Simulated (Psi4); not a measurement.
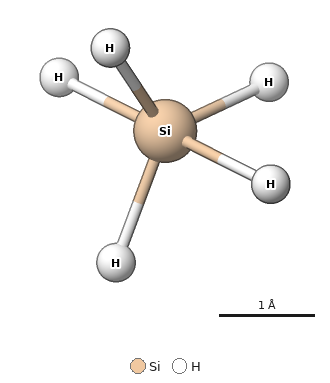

The structure (ball-and-stick view, seen at a tilt). Bond lengths as drawn: H–Si 1.49 to 1.64 Å.

## Energy and gradient calculation of SiH5 (charge −1) (part 1 of 2)

System: SiH5, charge −1, SMILES [H][Si-]([H])([H])([H])[H].
Method: CCSD/jun-cc-pVDZ, RHF (Psi4 1.11).

The geometry comes from this level: GFN2-xTB.

**The input (run.py)**
```python
import psi4

psi4.set_memory('1600 MB')
psi4.set_num_threads(1)
psi4.set_output_file('output.dat', False)

with open('h5si.xyz') as f:
    atoms = ''.join(f.readlines()[2:])
mol = psi4.geometry('-1 1\n' + atoms + 'symmetry c1')

psi4.set_options({
    'reference': 'rhf',
    'scf_type': 'pk',
    'r_convergence': 1e-05,
    'diis': False,
    'maxiter': 60,
})

e_tot, wfn = psi4.gradient('ccsd/jun-cc-pVDZ', molecule=mol, return_wfn=True)
print('gradient / Eh bohr^-1')
print(e_tot.np.round(6))
print(f'energy = {wfn.energy():.10f} Eh')
```

**File h5si.xyz**
```
6
H5Si
Si    -0.000240     0.000230     0.001470
H     -0.019890    -0.007790     1.639910
H      0.021790     0.007860    -1.642440
H      1.490630     0.011850     0.019200
H     -0.757550     1.285100    -0.002620
H     -0.734730    -1.297250    -0.015520
```

Hardware: 1 thread of INTEL XEON PLATINUM @ 2.10GHz (Emerald Rapids), 24 GiB of memory available, shared host.

Launch command:
```bash
python run.py
```

**What the program printed**
```
Psi4 1.11 release

gradient() will perform analytic gradient computation.

   => Loading Basis Set <=

    Name: JUN-CC-PVDZ
    Role: ORBITAL
    Keyword: BASIS

         ---------------------------------------------------------
                                   SCF
                              RHF Reference
                        1 Threads,   1525 MiB Core
         ---------------------------------------------------------

  ==> Geometry <==

    Molecular point group: c1
    Full point group: C1

    Geometry (in Angstrom), charge = -1, multiplicity = 1:

       Center              X                  Y                   Z               Mass
    ------------   -----------------  -----------------  -----------------  -----------------
         SI          -0.000044261692     0.000042124920     0.000269233186    27.976926534650
         H           -0.019694261692    -0.007977875080     1.638709233186     1.007825032230
         H            0.021985738308     0.007672124920    -1.643640766814     1.007825032230
         H            1.490825738308     0.011662124920     0.017999233186     1.007825032230
         H           -0.757354261692     1.284912124920    -0.003820766814     1.007825032230
         H           -0.734534261692    -1.297437875080    -0.016720766814     1.007825032230

  Running in c1 symmetry.

  Rotational constants: A =      2.50746  B =      1.91806  C =      1.91689 [cm^-1]
  Rotational constants: A =  75171.82605  B =  57501.97236  C =  57467.01053 [MHz]
  Nuclear repulsion =   26.139781458618401

  Charge       = -1
  Multiplicity = 1
  Electrons    = 20
  Nalpha       = 10
  Nbeta        = 10

  ==> Algorithm <==

  SCF Algorithm Type is PK.
  DIIS disabled.
  MOM disabled.
  Fractional occupation disabled.
  Guess Type is SAD.
  Energy threshold   = 1.00e-10
  Density threshold  = 1.00e-10
  Integral threshold = 1.00e-12

  ==> Primary Basis <==

  Basis Set: JUN-CC-PVDZ
    Blend: JUN-CC-PVDZ
    Number of shells: 25
    Number of basis functions: 47
    Number of Cartesian functions: 48
    Spherical Harmonics?: true
    Max angular momentum: 2

  ==> Integral Setup <==

  Using in-core PK algorithm.
   Calculation information:
      Number of atoms:                   6
      Number of AO shells:              25
      Number of primitives:             77
      Number of atomic orbitals:        48
      Number of basis functions:        47

      Integral cutoff                 1.00e-12
      Number of threads:                 1

  Performing in-core PK
  Using 1273512 doubles for integral storage.
  We computed 52975 shell quartets total.
  Whereas there are 52975 unique shell quartets.

  ==> DiskJK: Disk-Based J/K Matrices <==

    J tasked:                  Yes
    K tasked:                  Yes
    wK tasked:                  No
    Memory [MiB]:             1144
    Schwarz Cutoff:          1E-12

  Minimum eigenvalue in the overlap matrix is 9.9576720740E-03.
  Reciprocal condition number of the overlap matrix is 1.9896194851E-03.
    Using symmetric orthogonalization.

  ==> Pre-Iterations <==

  SCF Guess: Superposition of Atomic Densities via on-the-fly atomic UHF (no occupation information).

   -------------------------
    Irrep   Nso     Nmo
   -------------------------
     A         47      47
   -------------------------
    Total      47      47
   -------------------------

  ==> Iterations <==

                        Total Energy        Delta E     RMS |[F,P]|

   @RHF iter SAD:  -291.27277059788355   -2.91273e+02   0.00000e+00
   @RHF iter   1:  -291.70574941112261   -4.32979e-01   3.90776e-03 ADIIS
   @RHF iter   2:  -291.74107323789929   -3.53238e-02   1.04908e-03 ADIIS
   @RHF iter   3:  -291.74337525196682   -2.30201e-03   2.50036e-04 ADIIS
   @RHF iter   4:  -291.74351630230973   -1.41050e-04   1.51416e-04 ADIIS
   @RHF iter   5:  -291.74355616369763   -3.98614e-05   1.15401e-04 ADIIS
   @RHF iter   6:  -291.74360087233464   -4.47086e-05   5.92734e-05
   @RHF iter   7:  -291.74361349981410   -1.26275e-05   1.98540e-05
   @RHF iter   8:  -291.74361520099171   -1.70118e-06   7.52108e-06
   @RHF iter   9:  -291.74361546422313   -2.63231e-07   2.95384e-06
   @RHF iter  10:  -291.74361551345942   -4.92363e-08   1.29893e-06
   @RHF iter  11:  -291.74361552475500   -1.12956e-08   6.27698e-07
   @RHF iter  12:  -291.74361552778538   -3.03038e-09   3.27794e-07
   @RHF iter  13:  -291.74361552867481   -8.89429e-10   1.78388e-07
   @RHF iter  14:  -291.74361552894732   -2.72507e-10   9.90290e-08
   @RHF iter  15:  -291.74361552903213   -8.48104e-11   5.54310e-08
   @RHF iter  16:  -291.74361552905935   -2.72280e-11   3.11313e-08
   @RHF iter  17:  -291.74361552906731   -7.95808e-12   1.75057e-08
   @RHF iter  18:  -291.74361552907061   -3.29692e-12   9.84790e-09
   @RHF iter  19:  -291.74361552907158   -9.66338e-13   5.54049e-09
   @RHF iter  20:  -291.74361552907129    2.84217e-13   3.11707e-09
   @RHF iter  21:  -291.74361552907169   -3.97904e-13   1.75358e-09
   @RHF iter  22:  -291.74361552907135    3.41061e-13   9.86473e-10
   @RHF iter  23:  -291.74361552907175   -3.97904e-13   5.54916e-10
   @RHF iter  24:  -291.74361552907169    5.68434e-14   3.12145e-10
   @RHF iter  25:  -291.74361552907135    3.41061e-13   1.75581e-10
   @RHF iter  26:  -291.74361552907163   -2.84217e-13   9.87623e-11
  Energy and wave function converged.

  ==> Post-Iterations <==

    Orbital Energies [Eh]
    ---------------------

    Doubly Occupied:

       1A    -68.568746     2A     -5.906468     3A     -4.014385
       4A     -4.014379     5A     -4.012119     6A     -0.500505
       7A     -0.267750     8A     -0.267664     9A     -0.239742
      10A     -0.081475

    Virtual:

      11A      0.202811    12A      0.202824    13A      0.214387
      14A      0.230164    15A      0.393120    16A      0.393289
      17A      0.483377    18A      0.511813    19A      0.696779
      20A      0.696806    21A      0.711620    22A      0.749300
      23A      0.749318    24A      0.751578    25A      0.842204
      26A      0.842375    27A      0.875441    28A      1.079279
      29A      1.110904    30A      1.276994    31A      1.277672
      32A      1.472691    33A      1.698861    34A      1.808199
      35A      1.808589    36A      1.880282    37A      1.880632
      38A      1.922217    39A      2.097350    40A      2.098108
      41A      2.204587    42A      2.204959    43A      2.305932
      44A      2.407454    45A      2.613001    46A      2.641450
      47A      2.641983

    Final Occupation by Irrep:
              A
    DOCC [    10 ]
    NA   [    10 ]
    NB   [    10 ]

  @RHF Final Energy:  -291.74361552907163

   => Energetics <=

    Nuclear Repulsion Energy =             26.1397814586184012
    One-Electron Energy =                -460.0203266770528785
    Two-Electron Energy =                 142.1369296893628302
    Total Energy =                       -291.7436155290716329

Computation Completed

Properties will be evaluated at   0.000000,   0.000000,   0.000000 [a0]

Properties computed using the SCF density matrix

 Multipole Moments:

 ------------------------------------------------------------------------------------
     Multipole            Electronic (a.u.)      Nuclear  (a.u.)        Total (a.u.)
 ------------------------------------------------------------------------------------

 L = 1.  Multiply by 2.5417464519 to convert [e a0] to [Debye]
 Dipole X            :         -0.0025099            0.0011509           -0.0013590
 Dipole Y            :          0.0015789           -0.0010953            0.0004836
 Dipole Z            :          0.0213292           -0.0070006            0.0143286
 Magnitude           :                                                    0.0144010

 ------------------------------------------------------------------------------------

	total time  =          1 seconds =       0.02 minutes
 MINTS: Wrapper to libmints.

   Calculation information:
      Number of threads:                 1
      Number of atoms:                   6
      Number of AO shells:              25
      Number of SO shells:              25
      Number of primitives:             77
      Number of atomic orbitals:        48
      Number of basis functions:        47

      Number of irreps:                  1
      Integral cutoff                 1.00e-12
      Number of functions per irrep: [  47 ]

 OEINTS: Overlap, kinetic, potential, dipole, and quadrupole integrals
         stored in file 35.

      Computing two-electron integrals...done
      Computed 607922 non-zero two-electron integrals.
        Stored in file 33.

	Wfn Parameters:
	--------------------
	Wavefunction         = CCSD
	Number of irreps     = 1
	Number of MOs        = 47
	Number of active MOs = 47
	AO-Basis             = NONE
	Semicanonical        = false
	Reference            = RHF
	Print Level          = 1

	IRREP	# MOs	# FZDC	# DOCC	# SOCC	# VIRT	# FZVR
	-----	-----	------	------	------	------	------
	 A	   47	    0	    10	    0	    37	    0
	Transforming integrals...
	IWL integrals will be deleted.
	(OO|OO)...
	Presorting SO-basis two-electron integrals.
	Sorting File: SO Ints (nn|nn) nbuckets = 1
	Constructing frozen core operators
	Starting first half-transformation.
	Sorting half-transformed integrals.
	First half integral transformation complete.
	Starting second half-transformation.
	Two-electron integral transformation complete.
	(OO|OV)...
	Starting second half-transformation.
	Two-electron integral transformation complete.
	(OO|VV)...
	Starting second half-transformation.
	Two-electron integral transformation complete.
	(OV|OO)...
	Starting first half-transformation.
	Sorting half-transformed integrals.
	First half integral transformation complete.
	Starting second half-transformation.
	Two-electron integral transformation complete.
	(OV|OV)...
	Starting second half-transformation.
	Two-electron integral transformation complete.
	(OV|VV)...
	Starting second half-transformation.
	Two-electron integral transformation complete.
	(VV|OO)...
	Starting first half-transformation.
	Sorting half-transformed integrals.
	First half integral transformation complete.
	Starting second half-transformation.
	Two-electron integral transformation complete.
	(VV|OV)...
	Starting second half-transformation.
	Two-electron integral transformation complete.
	(VV|VV)...
	Starting second half-transformation.
	Two-electron integral transformation complete.
	Frozen core energy     =      0.00000000000000

	Size of irrep 0 of <ab|cd> integrals:      1.874 (MW) /     14.993 (MB)
	Total:                                     1.874 (MW) /     14.993 (MB)

	Size of irrep 0 of <ia|bc> integrals:      0.507 (MW) /      4.052 (MB)
	Total:                                     0.507 (MW) /      4.052 (MB)

	Size of irrep 0 of tijab amplitudes:       0.137 (MW) /      1.095 (MB)
	Total:                                     0.137 (MW) /      1.095 (MB)

	Nuclear Rep. energy          =     26.13978145861840
	SCF energy                   =   -291.74361552907163
	One-electron energy          =   -460.02032667573144
	Two-electron energy          =    142.13692968804165
	Reference energy             =   -291.74361552907141
```

Timing: the Psi4 run behind this (6 atoms in its input) took 8.1 s on one thread of Intel Xeon Platinum 8581C (Emerald Rapids). The machine was shared with other jobs.
